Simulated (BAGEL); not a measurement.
# C6H10 (cyclohexene) at HF/STO-3G (density fitting with cc-pvqz-jkfit)

What is the vertical singlet–triplet gap of C6H10 (cyclohexene) at HF/STO-3G (density fitting with cc-pvqz-jkfit)? 

Program for the calculation: BAGEL 1.2.2.

1 further run of the same task is left out (set aside as unsound or not needed).

**1. The structure to begin with**

The species is C6H10 (16 atoms), meant as a singlet with charge 0. SMILES: `C1=CCCCC1`. Geometry: relaxed at PBE0-D4/def2-TZVP. This is one conformer, not always the lowest.

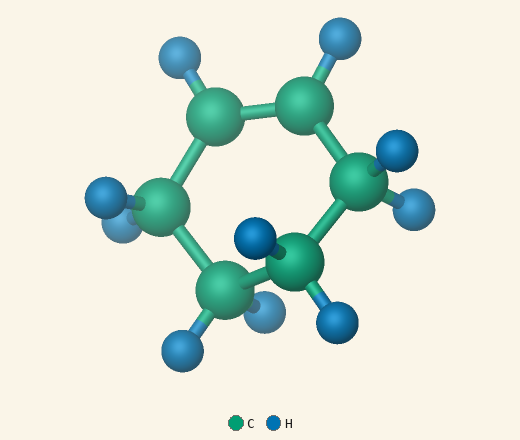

Viewed from a chosen angle; carbon teal, hydrogen blue.

**2. The energy at HF/STO-3G (density fitting with cc-pvqz-jkfit)**

File calc.json:

```json
{ "bagel" : [

{
  "title" : "molecule",
  "basis" : "sto-3g",
  "df_basis" : "cc-pvqz-jkfit",
  "angstrom" : true,
  "geometry" : [
    { "atom" : "C", "xyz" : [      -0.464050,      -0.236510,       1.452750 ] },
    { "atom" : "C", "xyz" : [       0.851280,      -0.250760,       1.262640 ] },
    { "atom" : "C", "xyz" : [       1.493350,      -0.063410,      -0.076620 ] },
    { "atom" : "C", "xyz" : [       0.487870,      -0.193190,      -1.212890 ] },
    { "atom" : "C", "xyz" : [      -0.788270,       0.571000,      -0.893930 ] },
    { "atom" : "C", "xyz" : [      -1.453320,       0.013300,       0.357340 ] },
    { "atom" : "H", "xyz" : [      -0.858780,      -0.407740,       2.450660 ] },
    { "atom" : "H", "xyz" : [       1.509460,      -0.411400,       2.112320 ] },
    { "atom" : "H", "xyz" : [       2.302040,      -0.791890,      -0.200040 ] },
    { "atom" : "H", "xyz" : [       1.979770,       0.921010,      -0.112290 ] },
    { "atom" : "H", "xyz" : [       0.927280,       0.159490,      -2.149980 ] },
    { "atom" : "H", "xyz" : [       0.243480,      -1.252050,      -1.357210 ] },
    { "atom" : "H", "xyz" : [      -1.481780,       0.537710,      -1.738640 ] },
    { "atom" : "H", "xyz" : [      -0.540980,       1.626250,      -0.729490 ] },
    { "atom" : "H", "xyz" : [      -1.978910,      -0.922190,       0.121630 ] },
    { "atom" : "H", "xyz" : [      -2.228430,       0.700370,       0.713770 ] }
  ]
},

{ "title" : "hf" },

{ "title" : "print", "file" : "orbitals.molden", "orbitals" : true }

]}
```

On the command line:

```console
$ BAGEL_NUM_THREADS=1 BAGEL calc.json > calc.out
```

Log:

```text
* using 1 threads per process

  ===============================================================
  ===============================================================

  *** Geometry ***

  { "atom" : "C", "xyz" : [     -0.876927,     -0.446939,      2.745300 ] },
  { "atom" : "C", "xyz" : [      1.608686,     -0.473868,      2.386044 ] },
  { "atom" : "C", "xyz" : [      2.822023,     -0.119828,     -0.144791 ] },
  { "atom" : "C", "xyz" : [      0.921941,     -0.365076,     -2.292030 ] },
  { "atom" : "C", "xyz" : [     -1.489614,      1.079034,     -1.689283 ] },
  { "atom" : "C", "xyz" : [     -2.746377,      0.025133,      0.675275 ] },
  { "atom" : "H", "xyz" : [     -1.622859,     -0.770517,      4.631076 ] },
  { "atom" : "H", "xyz" : [      2.852466,     -0.777433,      3.991706 ] },
  { "atom" : "H", "xyz" : [      4.350225,     -1.496455,     -0.378021 ] },
  { "atom" : "H", "xyz" : [      3.741223,      1.740457,     -0.212197 ] },
  { "atom" : "H", "xyz" : [      1.752305,      0.301392,     -4.062873 ] },
  { "atom" : "H", "xyz" : [      0.460111,     -2.366032,     -2.564755 ] },
  { "atom" : "H", "xyz" : [     -2.800158,      1.016125,     -3.285553 ] },
  { "atom" : "H", "xyz" : [     -1.022304,      3.073167,     -1.378536 ] },
  { "atom" : "H", "xyz" : [     -3.739598,     -1.742687,      0.229847 ] },
  { "atom" : "H", "xyz" : [     -4.211122,      1.323507,      1.348830 ] },

  Number of auxiliary basis functions:     1146

  Since a DF basis is specified, we compute 2- and 3-index integrals:
    o Being stored without compression. Storage requirement is 0.015 GB

  Number of basis functions:       40
  Number of electrons      :       46

    * METHOD: MOLECULE                             1.29

  *** RHF ***

  === Nuclear Repulsion ===
   237.9764020774

      * DIIS with orbital gradients will be used.

  === RHF iteration (sto-3g) ===
      0       -230.21760197          0.00697685           0.08
      1       -230.25542149          0.00179314           0.08
      2       -230.25783389          0.00033568           0.08
      3       -230.25790337          0.00001552           0.08
      4       -230.25790353          0.00000263           0.08
      5       -230.25790354          0.00000042           0.08
      6       -230.25790354          0.00000011           0.08
      7       -230.25790354          0.00000003           0.08
      8       -230.25790354          0.00000001           0.08
    * SCF iteration converged.

    * Permanent dipole moment:
           (    0.009488,    -0.011903,     0.066355) a.u.

    * METHOD: HF                                   0.87

    * METHOD: PRINT                                0.00

  ===============================================================
```

It took 2.3 s on 1 thread of Intel Xeon 6975P-C (Granite Rapids), shared host; peak memory 0.14 GiB.

**3. The triplet, same level**

File job.json:

```json
{ "bagel" : [

{
  "title" : "molecule",
  "basis" : "sto-3g",
  "df_basis" : "cc-pvqz-jkfit",
  "angstrom" : true,
  "geometry" : [
    { "atom" : "C", "xyz" : [   -0.464050,   -0.236510,    1.452750 ] },
    { "atom" : "C", "xyz" : [    0.851280,   -0.250760,    1.262640 ] },
    { "atom" : "C", "xyz" : [    1.493350,   -0.063410,   -0.076620 ] },
    { "atom" : "C", "xyz" : [    0.487870,   -0.193190,   -1.212890 ] },
    { "atom" : "C", "xyz" : [   -0.788270,    0.571000,   -0.893930 ] },
    { "atom" : "C", "xyz" : [   -1.453320,    0.013300,    0.357340 ] },
    { "atom" : "H", "xyz" : [   -0.858780,   -0.407740,    2.450660 ] },
    { "atom" : "H", "xyz" : [    1.509460,   -0.411400,    2.112320 ] },
    { "atom" : "H", "xyz" : [    2.302040,   -0.791890,   -0.200040 ] },
    { "atom" : "H", "xyz" : [    1.979770,    0.921010,   -0.112290 ] },
    { "atom" : "H", "xyz" : [    0.927280,    0.159490,   -2.149980 ] },
    { "atom" : "H", "xyz" : [    0.243480,   -1.252050,   -1.357210 ] },
    { "atom" : "H", "xyz" : [   -1.481780,    0.537710,   -1.738640 ] },
    { "atom" : "H", "xyz" : [   -0.540980,    1.626250,   -0.729490 ] },
    { "atom" : "H", "xyz" : [   -1.978910,   -0.922190,    0.121630 ] },
    { "atom" : "H", "xyz" : [   -2.228430,    0.700370,    0.713770 ] }
  ]
},
{
  "title" : "uhf",
  "nopen" : 2
},
{
  "title" : "print",
  "file" : "orbitals.molden",
  "orbitals" : true
}

]}
```

On the command line:

```console
$ BAGEL_NUM_THREADS=1 BAGEL job.json > job.out
```

Log:

```text
* using 1 threads per process

  ===============================================================
  ===============================================================

  *** Geometry ***

  { "atom" : "C", "xyz" : [     -0.876927,     -0.446939,      2.745300 ] },
  { "atom" : "C", "xyz" : [      1.608686,     -0.473868,      2.386044 ] },
  { "atom" : "C", "xyz" : [      2.822023,     -0.119828,     -0.144791 ] },
  { "atom" : "C", "xyz" : [      0.921941,     -0.365076,     -2.292030 ] },
  { "atom" : "C", "xyz" : [     -1.489614,      1.079034,     -1.689283 ] },
  { "atom" : "C", "xyz" : [     -2.746377,      0.025133,      0.675275 ] },
  { "atom" : "H", "xyz" : [     -1.622859,     -0.770517,      4.631076 ] },
  { "atom" : "H", "xyz" : [      2.852466,     -0.777433,      3.991706 ] },
  { "atom" : "H", "xyz" : [      4.350225,     -1.496455,     -0.378021 ] },
  { "atom" : "H", "xyz" : [      3.741223,      1.740457,     -0.212197 ] },
  { "atom" : "H", "xyz" : [      1.752305,      0.301392,     -4.062873 ] },
  { "atom" : "H", "xyz" : [      0.460111,     -2.366032,     -2.564755 ] },
  { "atom" : "H", "xyz" : [     -2.800158,      1.016125,     -3.285553 ] },
  { "atom" : "H", "xyz" : [     -1.022304,      3.073167,     -1.378536 ] },
  { "atom" : "H", "xyz" : [     -3.739598,     -1.742687,      0.229847 ] },
  { "atom" : "H", "xyz" : [     -4.211122,      1.323507,      1.348830 ] },

  Number of auxiliary basis functions:     1146

  Since a DF basis is specified, we compute 2- and 3-index integrals:
    o Being stored without compression. Storage requirement is 0.015 GB

  Number of basis functions:       40
  Number of electrons      :       46

    * METHOD: MOLECULE                             1.27

  *** Open-shell HF ***

  === Nuclear Repulsion ===
   237.9764020774

      * DIIS with orbital gradients will be used.

  === UHF iteration (sto-3g) ===
      0       -230.05490575          0.01634818           0.16
      1       -230.11815120          0.00481746           0.16
      2       -230.12520951          0.00156361           0.16
      3       -230.12648366          0.00036838           0.16
      4       -230.12667585          0.00007691           0.16
      5       -230.12673369          0.00001192           0.16
      6       -230.12674378          0.00000645           0.17
      7       -230.12674843          0.00000317           0.16
      8       -230.12674951          0.00000077           0.16
      9       -230.12674954          0.00000040           0.17
     10       -230.12674955          0.00000019           0.17
     11       -230.12674955          0.00000004           0.16
     12       -230.12674955          0.00000002           0.16
     13       -230.12674955          0.00000001           0.16
    * SCF iteration converged.

    * S^2 (UHF) is 2.0233

    * Permanent dipole moment:
           (    0.005306,    -0.006644,     0.037119) a.u.

    * METHOD: UHF                                  2.46

    * METHOD: PRINT                                0.00

  ===============================================================
```

Wall time 3.9 s (1 thread of Intel Xeon 6975P-C (Granite Rapids), shared host); peak memory 0.14 GiB.

**4. Results**

At HF/STO-3G (density fitting with cc-pvqz-jkfit):

| quantity | value |
| --- | --- |
| singlet: total energy | -230.25790 Eh |
| singlet: dipole moment | 0.17 D |
| singlet: HOMO energy | -7.83 eV |
| singlet: LUMO energy | 8.87 eV |
| singlet: HOMO–LUMO gap | 16.70 eV |
| triplet: total energy | -230.12675 Eh |
| triplet: dipole moment | 0.10 D |
| triplet: ⟨S²⟩ | 2.023 |
| vertical energy of the triplet above the singlet | 3.569 eV |

In words: At this shape the triplet lies 3.57 eV (344 kJ/mol) above the singlet. In a minimal basis such a difference can be off by several eV, whatever the method.
